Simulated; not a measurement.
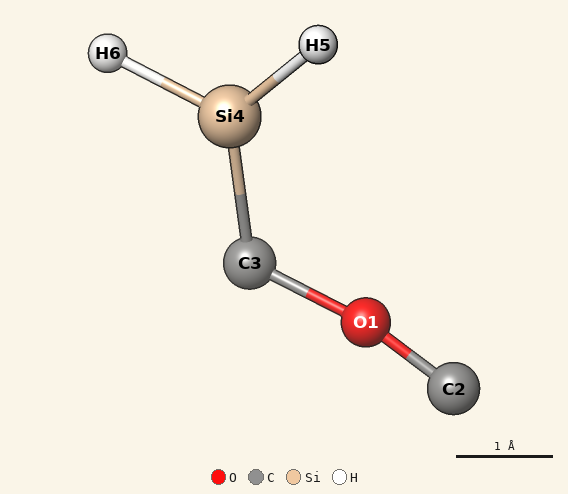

The view is orthographic, and the bar gives the scale. The computed structure is the end point of a PBE0-D4/def2-TZVP optimisation. No frequency run is at hand to confirm it as a minimum.

Give an XYZ file in the frame of the picture: x to the right, y up, z towards the viewer, origin at the mean of the atomic positions.

```xyz
6
C2H2OSi
O    0.82  -1.31  -0.30
C    1.75  -2.00  -0.22
C   -0.40  -0.68  -0.57
Si  -0.61   0.86   0.16
H    0.32   1.61   1.05
H   -1.89   1.52  -0.12
```

The PBE0-D4/def2-TZVP run behind this (6 atoms in its input) took 22 s of wall time on 2 threads of Arm Neoverse V1. The host was shared, and the program was a development build.
